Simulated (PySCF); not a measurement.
## Run report: C$_{3}$H$_{4}$ClFOS, NMR shielding calculation

- system: C$_{3}$H$_{4}$ClFOS
- method: GIAO B97-D/pcSseg-0 NMR shielding, non-relativistic, IEF-PCM chloroform (PySCF 2.14.0)

The geometry comes from this level: GFN2-xTB. It belongs to a series of runs on one base structure; here: solvent chloroform; B97-D/pcSseg-0. Figures and captions count atoms from 1; the log counts them from 0 in places.

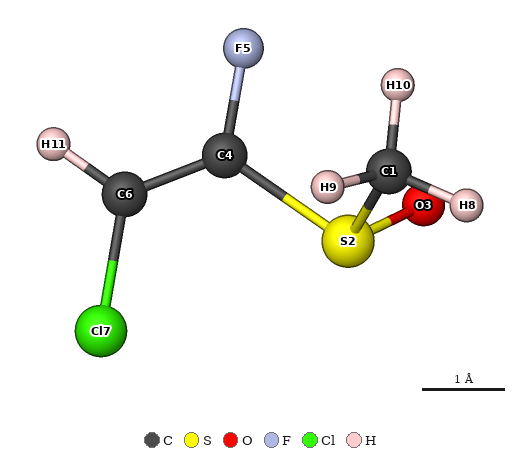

Fig. 1: The structure as given in the input (ball-and-stick view, seen at a tilt; atoms are numbered from 1 in the order of the input).

### The input
```
{"job": {"kind": "nmr", "xc": "B97-D", "basis": "pcSseg-0", "solvent": "chloroform", "pop": false}, "charge": 0, "multiplicity": 1}
C     -1.602042     0.550582     0.534149
S     -0.567283    -0.001204    -0.890908
O     -1.170812    -1.232195    -1.373404
C      0.828392    -0.514614     0.219266
F      0.516823    -1.446948     1.128891
C      2.067673    -0.059818     0.114597
Cl     2.459936     1.130634    -1.045354
H     -2.561179     0.862398     0.133866
H     -1.106478     1.384859     1.017029
H     -1.743181    -0.278092     1.219901
H      2.883576    -0.392932     0.740000
```

The first line tells a small driver script what to run in PySCF; the rest is the geometry in Å.

Run as:
```bash
OMP_NUM_THREADS=1 python <driver script> task.json out
```

### Output
```
coarse grid: 11160 points
cycle   1  E = -1147.9499706144  dE =  1.213e+00  |g| = 1.089e+00  |ddm| = 3.955e+00
cycle   2  E = -1143.2643335174  dE =  4.686e+00  |g| = 3.529e+00  |ddm| = 7.562e+00
cycle   3  E = -1148.0742066202  dE = -4.810e+00  |g| = 6.731e-01  |ddm| = 7.111e+00
cycle   4  E = -1148.1856073993  dE = -1.114e-01  |g| = 2.500e-01  |ddm| = 1.396e+00
cycle   5  E = -1148.1954478650  dE = -9.840e-03  |g| = 1.217e-01  |ddm| = 3.806e-01
cycle   6  E = -1148.1984198752  dE = -2.972e-03  |g| = 3.332e-02  |ddm| = 1.991e-01
cycle   7  E = -1148.1986780483  dE = -2.582e-04  |g| = 1.250e-02  |ddm| = 6.563e-02
cycle   8  E = -1148.1987130339  dE = -3.499e-05  |g| = 3.848e-03  |ddm| = 2.021e-02
cycle   9  E = -1148.1987161787  dE = -3.145e-06  |g| = 1.841e-03  |ddm| = 6.371e-03
final grid: 101416 points
cycle  10  E = -1148.2201529410  dE =  1.132e-04  |g| = 2.995e-02  |ddm| = 4.606e-02
cycle  11  E = -1148.2192264887  dE =  9.265e-04  |g| = 7.297e-02  |ddm| = 1.501e-01
cycle  12  E = -1148.2203077874  dE = -1.081e-03  |g| = 1.011e-02  |ddm| = 1.234e-01
cycle  13  E = -1148.2203277258  dE = -1.994e-05  |g| = 1.369e-03  |ddm| = 1.599e-02
cycle  14  E = -1148.2203281500  dE = -4.242e-07  |g| = 5.107e-04  |ddm| = 2.020e-03
cycle  15  E = -1148.2203282212  dE = -7.121e-08  |g| = 9.481e-05  |ddm| = 7.458e-04
cycle  16  E = -1148.2203282234  dE = -2.191e-09  |g| = 3.583e-05  |ddm| = 1.896e-04
cycle  17  E = -1148.2203282237  dE = -2.940e-10  |g| = 4.033e-06  |ddm| = 3.856e-05
```

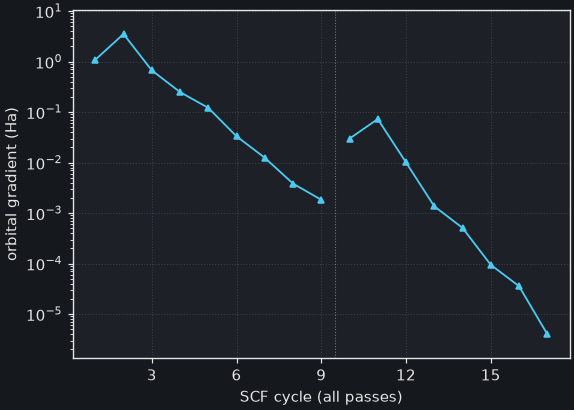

Fig. 2: Convergence of the self-consistent field: orbital gradient against the SCF cycle. The dotted line marks the change from a coarse to the final integration grid. The first 9 cycles use a coarse grid, the final grid takes over at cycle 10, and the field converges after 17 cycles in all.

```
converged SCF energy = -1148.2203282237

GIAO shielding tensors (ppm)
atom      isotropic    diamagn.    paramagn.     s11        s22        s33       span
  0 C      141.700     255.748    -114.049    101.652    130.291    193.156     91.505
  1 S      186.712    1047.397    -860.685    -53.500    156.725    456.912    510.412
  2 O      232.865     395.364    -162.499    -69.108    269.660    498.042    567.151
  3 C        3.611     259.673    -256.062    -90.061     46.519     54.376    144.437
  4 F      273.332     467.401    -194.069    196.285    241.653    382.059    185.775
  5 C       65.157     261.807    -196.650    -10.845     74.624    131.692    142.537
  6 Cl     814.446    1145.092    -330.647    660.747    841.209    941.380    280.633
  7 H       30.410      30.048       0.362     27.291     27.866     36.072      8.781
  8 H       30.466      29.118       1.348     26.434     28.426     36.539     10.105
  9 H       29.887      29.472       0.415     25.760     30.030     33.869      8.109
 10 H       26.906      29.027      -2.121     22.801     27.944     29.971      7.170
```

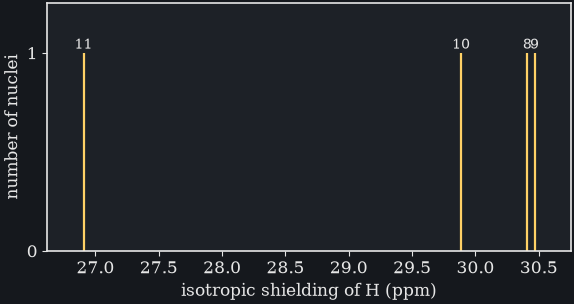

Fig. 3: Isotropic shieldings of the hydrogen nuclei in this fixed geometry, labelled by atom number; shielding grows to the right, so chemical shift grows to the left. The least shielded is H11 (26.9 ppm), the most shielded H9 (30.5 ppm).

### Key numbers

- outcome: converged
- total energy: −1148.220328 hartree
- HOMO: −5.53 eV
- LUMO: −1.72 eV
- dipole moment: 4.19 D
- isotropic shielding, C: 3.6 to 141.7 ppm
- isotropic shielding, S: 186.7 ppm
- isotropic shielding, O: 232.9 ppm
- isotropic shielding, F: 273.3 ppm
- isotropic shielding, Cl: 814.4 ppm
- hardware: 1 CPU thread, shared host
- wall time: 6.3 s
- peak memory: 0.45 GiB

### Notes

Settings chosen away from the usual ones: solvent chloroform; B97-D/pcSseg-0.

Hardware used: one thread of Intel Xeon Platinum 8488C. The machine was shared with other jobs.
